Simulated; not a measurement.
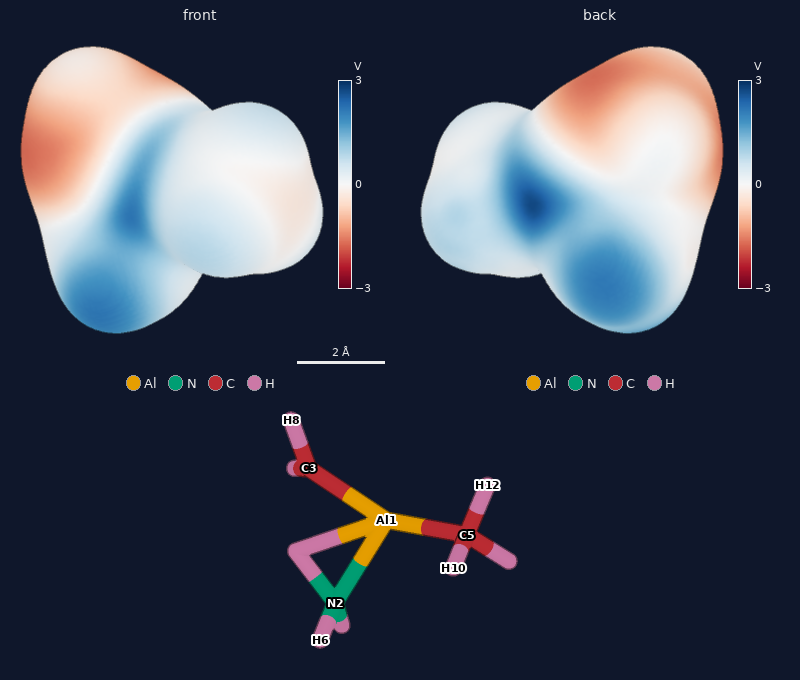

The picture shows: C$_{2}$H$_{8}$AlN. The electrostatic potential painted on the density surface at 0.002 e/bohr³, seen from the front and from behind; the colour scale runs from red (negative) to blue (positive). The bare structure is drawn below in the same view.

A transition-state structure; geometry: PBE0-D4/def2-TZVP.

Method: RKS PBE0-D4/def2-TZVPP.

```
atom    x (Å)    y (Å)    z (Å)
  Al  -0.2257   0.2747  -0.1823
   N   0.9728  -1.2706  -0.1530
   C  -1.6216  -0.9390  -0.2850
   H  -0.2075  -1.6183   0.0302
   C   0.4814   1.9959   0.3992
   H   1.5220  -1.4718   0.6729
   H   1.4629  -1.6327  -0.9618
   H  -2.6261  -0.7922   0.1089
   H  -1.6615  -1.5827  -1.1713
   H   0.9549   1.9239   1.3832
   H   1.2466   2.3540  -0.2969
   H  -0.2982   2.7589   0.4556
```

Q: Where is the surface potential most negative and most positive?

A: The most negative region (about −1.6 V) lies over C3, the most positive (about +2.5 V) over Al1.

The PBE0-D4/def2-TZVPP run behind this (12 atoms in its input) needed 4 s on 4 threads of Intel Xeon at 2.5 GHz. The command was `dft run in.yaml --threads 4 --pin off --events-out ev --progress --plain --max-ram 9574MiB`. The host was shared, so the time is rough. The program was a development build.
